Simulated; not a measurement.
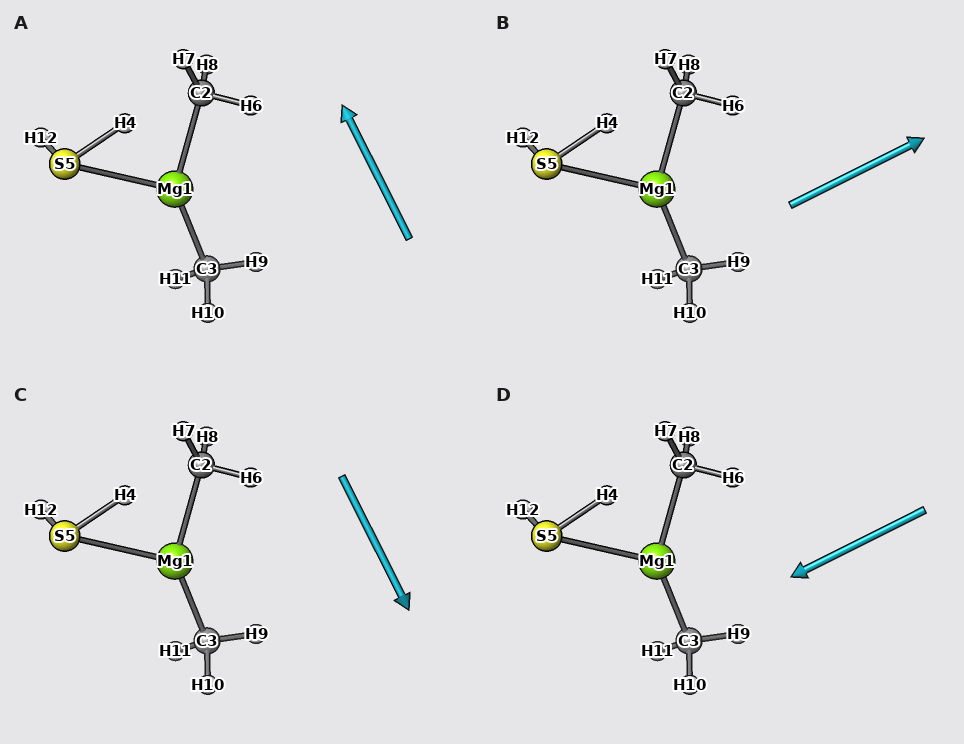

The same molecule four times, each with an arrow. Computed geometry: PBE0-D4/def2-TZVP saddle-point search. Method: RKS PBE0-D4/def2-TZVP.

Which arrow points along the dipole moment, from the negative to the positive end?

Answer. A. The dipole moment is 1.17 D; it points from the side of H10 to the side of H7, H12 (the outermost atoms at the two ends).

Cost: the PBE0-D4/def2-TZVP vibrational analysis behind this (12 atoms in its input) needed 1.8 min of wall time on 4 threads of virtual AMD Turin. The host was shared with other jobs. The program was a development build.
